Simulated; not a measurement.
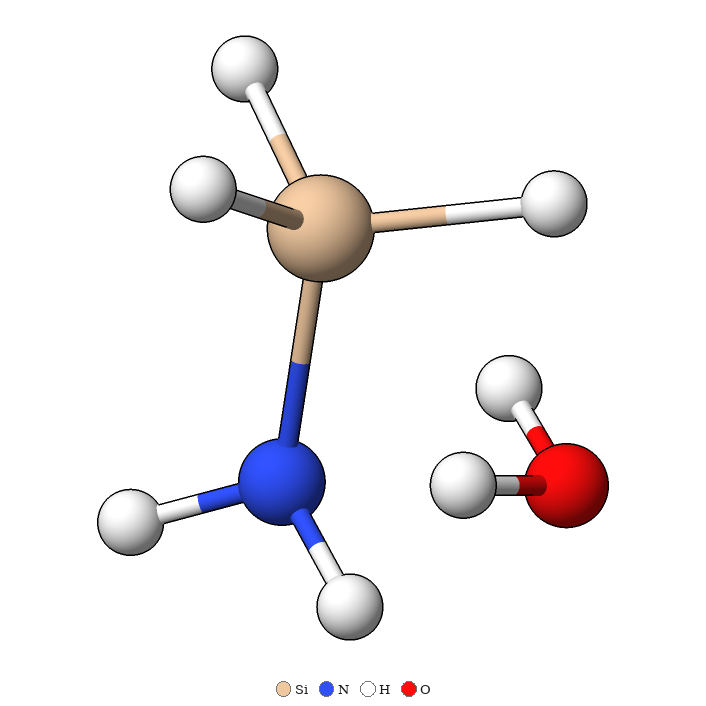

Harmonic vibrations computed with RKS PBE0-D4/def2-TZVP at a stationary point of the same level.

Minimum or transition state?

Answer. A minimum: no imaginary frequency, and the lowest mode lies at 37 cm⁻¹.

How many vibrational modes are there, and where do they lie?

Answer. 24 modes: 37, 69, 99, 176, 220, 415, 518, 639, 686, 721, 825, 928, 937, 968, 976, 1588, 1651, 2197, 2236, 2254, 3568, 3637, 3654, 3919 cm⁻¹.

The PBE0-D4/def2-TZVP vibrational analysis behind this (10 atoms in its input) took 77 s (wall time) on 2 threads of Arm Neoverse V2. The host was shared, and the program was a development build.
